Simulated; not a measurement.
A series of calculations on SiPN2H5

**1. Relaxation**

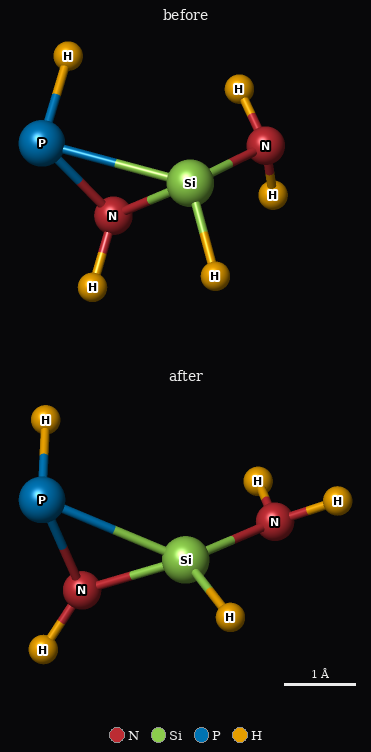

The structure of SiPN$_{2}$H$_{5}$ before (top) and after (bottom) a relaxation, at one scale.

A ball-and-stick model, seen at a tilt.

The run was meant to prepare an end point of a later path (torsion) calculation, from a guessed geometry; whether the relaxed structure still is that end point isn't judged here.

All numbers below come from an electronic-structure code, RKS PBE/def2-SVP.

Input file:
```yaml
crystal:
  periodic: [false, false, false]
  atoms:
    - { symbol: "N", position_ang: [-0.9647, 1.1274, 0.074] }
    - { symbol: Si, position_ang: [0.3897, 0.4694, 0.6741] }
    - { symbol: "N", position_ang: [0.5334, -0.5894, -0.6172] }
    - { symbol: P, position_ang: [0.4973, -1.7393, 0.5704] }
    - { symbol: H, position_ang: [-1.7243, 0.4403, 0.0493] }
    - { symbol: H, position_ang: [-0.8331, 1.3308, -0.931] }
    - { symbol: H, position_ang: [1.6132, 1.3214, 0.5085] }
    - { symbol: H, position_ang: [1.5547, -0.5059, -0.9714] }
    - { symbol: H, position_ang: [-0.9777, -1.9009, 0.6262] }
basis:
  gaussian: { orbitals: def2-SVP }
hamiltonian:
  xc: pbe
relax:
  f_tol: 0.015
  max_steps: 40
```

Launched with:
```bash
dft run input.yaml --threads 1 --pin off --max-ram 2048MiB --backend cpu --events-out ev --progress --plain --runs-dir out
```

What changed between the two?

Answer. The atom that moves furthest after the best rigid fit is H6 (1.47 Å). Largest moves by element: H 1.47 Å, N 0.49 Å, Si 0.43 Å, P 0.43 Å. Among the contacts that change: N3–P4 1.653 → 1.831 Å, N1–Si2 1.621 → 1.730 Å, N3–H8 1.084 → 1.022 Å, Si2–N3 1.676 → 1.714 Å. Bond angles that change, for instance: Si2–N3–H8 106.5° → 138.9°, N1–Si2–N3 92.5° → 115.9°, N3–Si2–H7 101.8° → 123.4°. Over 21 accepted moves (25 points after the start) the energy falls by 2.220 eV. The largest force component goes from 6.4 to 0.0091 eV/Å. The line search rejected the trial steps at points 6, 11, 13, 19 of the run, counted from 0. Cost: 50 s on 1 thread of Intel(R) Xeon(R) Platinum 8488C (Sapphire Rapids), on a shared host, peak memory 0.14 GiB.

**2. Relaxation**

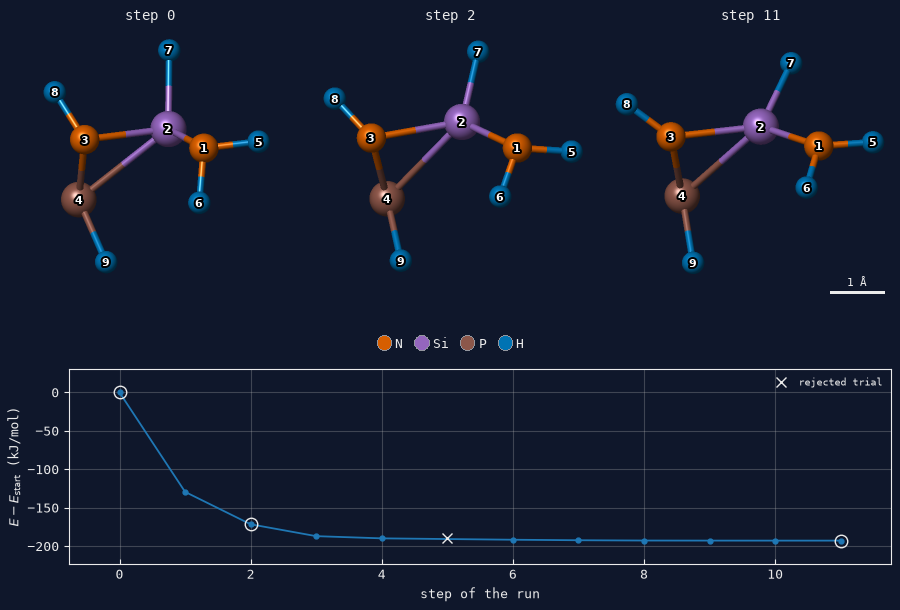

Frames of a relaxation of SiPN$_{2}$H$_{5}$, marked on the history of the run. Style: ball-and-stick. Shown at a tilt.

The run was meant to prepare an end point of a later path (torsion) calculation, from a guessed geometry; whether the relaxed structure still is that end point isn't judged here.

Level of theory: RKS PBE/def2-SVP. Settings: no spin polarisation; force threshold 0.015 eV/Å; at most 40 steps.

Q: Describe the path.

A: H8 moves most after the best rigid fit: 0.65 Å. Largest moves by element: H 0.65 Å, P 0.32 Å, N 0.28 Å, Si 0.23 Å. Some distances before and after: N3–P4 1.653 → 1.834 Å, N1–Si2 1.621 → 1.729 Å, N3–H8 1.084 → 1.023 Å, Si2–N3 1.676 → 1.717 Å. Bond angles that change, for instance: Si2–N3–H8 106.5° → 137.2°, N1–Si2–N3 92.5° → 115.7°, N3–Si2–H7 101.8° → 123.4°. After 10 accepted moves (11 points after the start) the energy has fallen by 192.7 kJ/mol. The largest force component goes from 5.1 to 0.012 eV/Å. The line search rejected the trial step at point 5 of the run, counted from 0. The run took 25 s on 1 thread of Intel(R) Xeon(R) Platinum 8488C (Sapphire Rapids) (shared host), peak memory 0.14 GiB. From step 0 to 2: H8 moves most (0.39 Å), energy −171.4 kJ/mol. From step 2 to 11: H atoms move most (0.36 Å), energy −21.2 kJ/mol.

**3. Path**

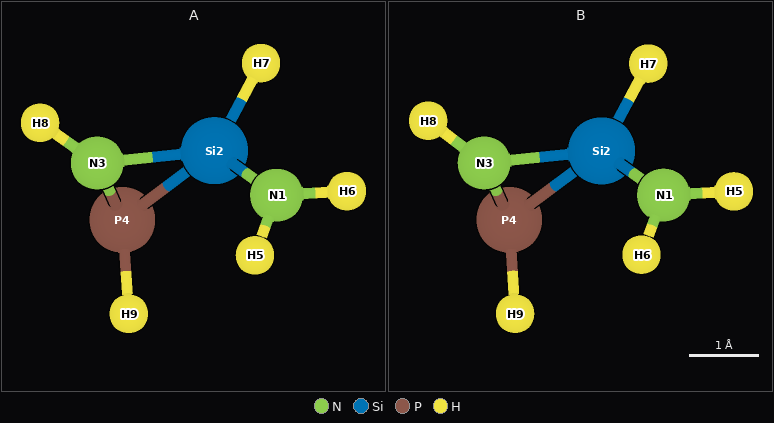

The two relaxed end points of a path for SiPN₂H₅. A ball-and-stick model, seen from a free direction.

Method: RKS PBE/def2-SVP.

Set-up: 7 movable images; climbing image; force threshold 0.05 eV/Å; iteration limit 60.

Start:
```xyz
9

N    -1.0214    1.2505   -0.3191
Si    0.4023    0.4319    0.2237
N     0.8634   -0.9485   -0.6824
P     0.6979   -1.6558    0.9983
H    -1.8038    0.6971   -0.6786
H    -1.3537    2.0648    0.2044
H     1.3708    1.4803    0.6807
H     1.6074   -1.2365   -1.3209
H    -0.6743   -2.1300    0.8767
```

End:
```xyz
9

N    -1.0225    1.2518   -0.3166
Si    0.3992    0.4289    0.2217
N     0.8512   -0.9533   -0.6908
P     0.6985   -1.6570    0.9964
H    -1.3528    2.0662    0.2076
H    -1.8049    0.7035   -0.6834
H     1.3738    1.4726    0.6768
H     1.6183   -1.2247   -1.3103
H    -0.6722   -2.1342    0.8815
```

> What barrier does the band find between them, and by what path?

The two ends have the same energy, and the highest point, image 5, lies 12.6 kJ/mol above the start. The motion is a rotation about the N1–Si2 bond. No bond forms or breaks between the ends. Among the angles between lasting bonds that change up to the highest image: Si2–N3–H8 138.9° → 126.2°, P4–N3–H8 122.0° → 114.6°. The band converged in 16 iterations. The largest component of the band force went from 460 to 0.029 eV/Å. The climbing image converged on the top of the path. Its vibrational analysis gives one imaginary mode (227i cm⁻¹), as a transition state must have.

Energies of the converged images:

| image | path (Å) | E (kJ/mol) |
| --- | --- | --- |
| 0 | 0.00 | 0.0 |
| 1 | 0.46 | 2.3 |
| 2 | 0.91 | 4.2 |
| 3 | 1.37 | 6.5 |
| 4 | 1.82 | 10.4 |
| 5 | 2.28 | 12.6 |
| 6 | 2.82 | 9.2 |
| 7 | 3.36 | 2.8 |
| 8 | 3.90 | 0.0 |

The geometry at the top of the path:

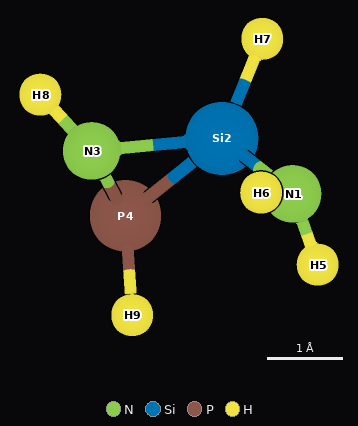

The run took 3.4 min on 1 thread of Intel(R) Xeon(R) Platinum 8488C (Sapphire Rapids) (shared host), peak memory 0.14 GiB.
